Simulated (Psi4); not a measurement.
# HfH4 (SMILES [H][Hf]([H])([H])[H]), run twice

Aim: energy and forces of HfH4 at PBEh-3c/def2-mSVP (density fitting, core potential).

Program for the calculation: Psi4 1.11.

## Step 1: The molecule

The species is HfH4 (5 atoms), meant as a singlet with charge 0. As SMILES, `[H][Hf]([H])([H])[H]`. Geometry: a GFN2-xTB relaxation, a rough one for these elements and not checked as a minimum.

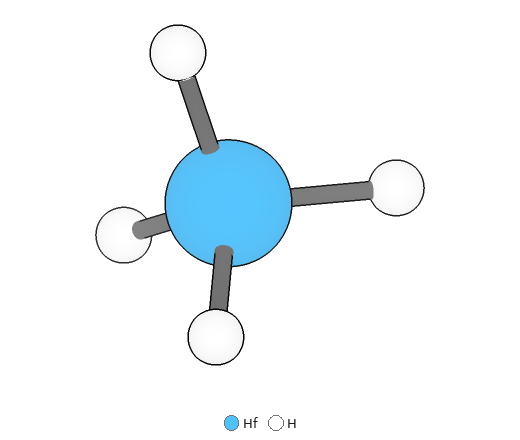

The structure, seen from a chosen angle (hafnium blue, hydrogen white).

## Step 2: Try one

The input, run.py:

```python
import psi4

psi4.set_memory('1600 MB')
psi4.set_num_threads(1)
psi4.set_output_file('psi4.out', False)

m = psi4.geometry("""
0 1
Hf     0.000070     0.000180    -0.000140
H      0.010430    -0.017760     1.863600
H      1.753220     0.010280    -0.631130
H     -0.886000     1.525370    -0.601880
H     -0.877720    -1.518080    -0.630450
units angstrom
no_reorient
no_com
""")

psi4.set_options({
    'reference': 'rks',
    'scf_type': 'df',
})

result = psi4.gradient('pbe1pbe')
print('gradient / Eh bohr^-1')
print(result.np.round(6))
```

Command:

```console
python run.py
```

psi4.out:

```text
Psi4 1.11 release
```

The script printed:

```text
Traceback (most recent call last):
  File "run.py", line 24, in <module>
    result = psi4.gradient('pbe1pbe')
psi4.driver.p4util.exceptions.MissingMethodError: Method=pbe1pbe is not available for any derivative level.
```

Wall time 0.89 s (1 thread of Intel Xeon 6975P-C (Granite Rapids), shared host); peak memory 0.14 GiB.

## Step 3: Reading the log

The program refused the input.

The telling line is `psi4.driver.p4util.exceptions.MissingMethodError: Method=pbe1pbe is not available for any derivative level.`. The fault: the keyword for the method is given a word that it doesn't take. To mend it: method PBEH-3C in place of PBE1PBE.

## Step 4: Try two

The input, run.py:

```python
import psi4

psi4.set_memory('1600 MB')
psi4.set_num_threads(1)
psi4.set_output_file('h4hf.out', False)

geom = psi4.geometry("""
0 1
Hf     0.000070     0.000180    -0.000140
H      0.010430    -0.017760     1.863600
H      1.753220     0.010280    -0.631130
H     -0.886000     1.525370    -0.601880
H     -0.877720    -1.518080    -0.630450
no_reorient
no_com
""")

psi4.set_options({
    'reference': 'rks',
    'scf_type': 'df',
    'print': 2,
    'damping_percentage': 10,
    'maxiter': 60,
})

e_tot = psi4.gradient('pbeh-3c')
print('gradient / Eh bohr^-1')
print(e_tot.np.round(6))
```

Command:

```console
python run.py
```

h4hf.out:

```text
[...]
    !!!  WARNING: ECP capability is in beta. Please check occupations closely.  !!!
[...]
  Running in c1 symmetry.
[...]
  Nuclear repulsion =   14.673090977386636
[...]
  Multiplicity = 1
[...]
  Nalpha       = 8
  Nbeta        = 8
[...]
   @DF-RKS iter   1:   -50.24628371354721   -5.37912e-01   3.05291e-03 DIIS/ADIIS
[...]
   @DF-RKS iter  15:   -50.26181607192436    6.00210e-09   2.80321e-11 DIIS/DAMP=10%
[...]
    Orbital Energies [Eh]
    ---------------------
    Doubly Occupied:
       1A     -2.634476     2A     -1.429895     3A     -1.429888
       4A     -1.429883     5A     -0.399062     6A     -0.344972
       7A     -0.344928     8A     -0.344909
[...]
  @DF-RKS Final Energy:   -50.26181607192436
   => Energetics <=
    Nuclear Repulsion Energy =             14.6730909773866358
    One-Electron Energy =                -110.0480501233864743
    Two-Electron Energy =                  49.5584191947441894
    DFT Exchange-Correlation Energy =      -4.4683377926398364
    Empirical Dispersion Energy =           0.0230616719711173
    VV10 Nonlocal Energy =                  0.0000000000000000
    Total Energy =                        -50.2618160719243647
[...]
 Multipole Moments:
 ------------------------------------------------------------------------------------
     Multipole            Electronic (a.u.)      Nuclear  (a.u.)        Total (a.u.)
 ------------------------------------------------------------------------------------
 L = 1.  Multiply by 2.5417464519 to convert [e a0] to [Debye]
 Dipole X            :         -0.0010060            0.0014551            0.0004491
 Dipole Y            :         -0.0032472            0.0037228            0.0004755
 Dipole Z            :          0.0022751           -0.0029102           -0.0006351
 Magnitude           :                                                    0.0009117
[...]
  -Total Gradient:
     Atom            X                  Y                   Z
    ------   -----------------  -----------------  -----------------
       1        0.000069792381     0.000011426635    -0.000075947454
       2        0.000021152759    -0.000053946232     0.005046401614
       3        0.004645020666     0.000018083980    -0.001672235804
       4       -0.002384631332     0.004107039577    -0.001611196056
       5       -0.002349260416    -0.004077399037    -0.001683227118
[...]
```

Standard output:

```text
gradient / Eh bohr^-1
[[ 7.000e-05  1.100e-05 -7.600e-05]
 [ 2.100e-05 -5.400e-05  5.046e-03]
 [ 4.645e-03  1.800e-05 -1.672e-03]
 [-2.385e-03  4.107e-03 -1.611e-03]
 [-2.349e-03 -4.077e-03 -1.683e-03]]
```

Run time: 5.1 s. Hardware: 1 thread of Intel Xeon 6975P-C (Granite Rapids), shared host; peak memory 0.37 GiB.

## Step 5: Outcome

Level: PBEh-3c/def2-mSVP (density fitting, core potential).

| quantity | value |
| --- | --- |
| total energy | -50.26182 Eh |
| dipole moment | 0.00 D |
| HOMO energy | -9.39 eV |
| LUMO energy | -1.60 eV |
| HOMO–LUMO gap | 7.79 eV |
| largest force on an atom | 0.260 eV/Å |

In words: The largest force is 0.26 eV/Å: the shape isn't a stationary point for this species at this level.
